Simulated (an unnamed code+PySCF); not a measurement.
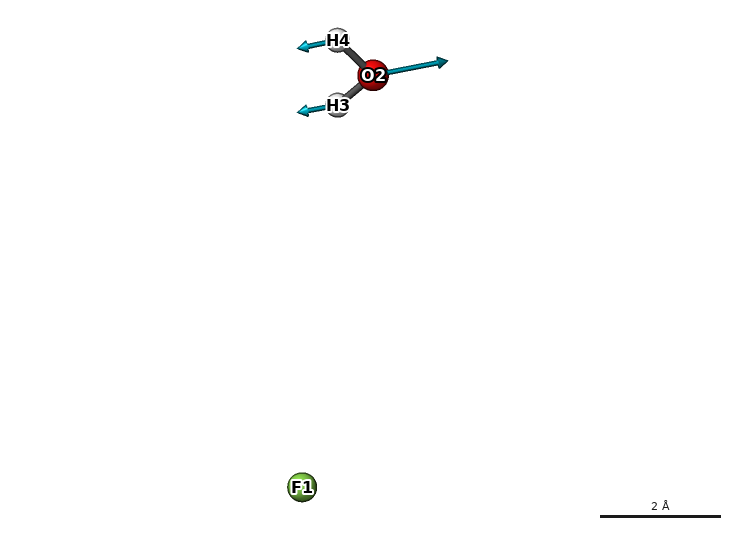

Source: calculation with the unnamed code+PySCF.

Arrows show the forces on the atoms, 4 Å of arrow for 1 eV/Å; forces under a tenth of the largest aren't drawn. State: charge −1, singlet. Level of theory: R-MP2 (2 frozen)/cc-pVDZ (unnamed code).

> On which atom is the force largest, and how large is it?

On O2: 0.27 eV/Å.

List the force components in the frame of the picture (x right, y up, z towards the viewer), in eV/Å.

```
atom     Fx     Fy     Fz
  F1  −0.01   0.00   0.00
  O2   0.26   0.05  −0.05
  H3  −0.13  −0.02   0.03
  H4  −0.13  −0.03   0.02
```
